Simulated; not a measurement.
# 43CaO–43SiO₂–14Al₂O₃ (mol %) glass: distribution of bond angles

A 43CaO–43SiO₂–14Al₂O₃ (mol %) glass at 2.81 g/cm³. The cell comes from a melt at 4500 K, run with the pair potential of Pedone and co-workers (2006) and cooled to 300 K at 10 K/ps. After that cell and atoms were relaxed with PBE.

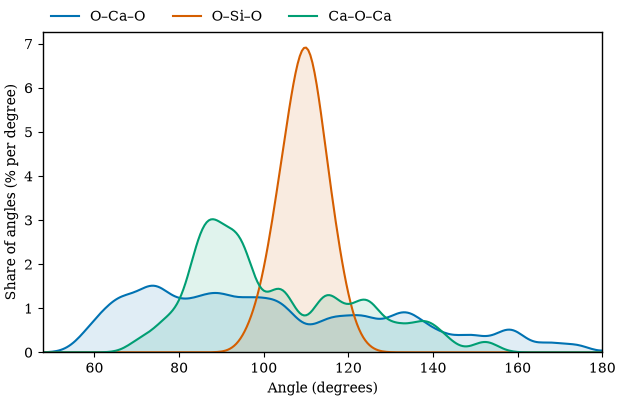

The O–Ca–O angles average 102.2° with a standard deviation of 29.5°; 9 of the 18 Ca atoms have six neighbours, 5 seven, 2 four and 2 five, counted to 3.0 Å. The O–Si–O angles average 109.4° with a standard deviation of 5.0°; nearly all Si atoms have four neighbours. The Ca–O–Ca angles average 102.7° with a standard deviation of 19.1°. The curves are smoothed by 3°.

Unless a measurement is named, the values are calculated.

The run (cell relaxation, PBE, Ca3Al2Si3O12, 120 atoms, k-mesh 1×1×1, cutoff 420 eV) took 5.3 min on 4 threads of Arm Neoverse V2, shared host.
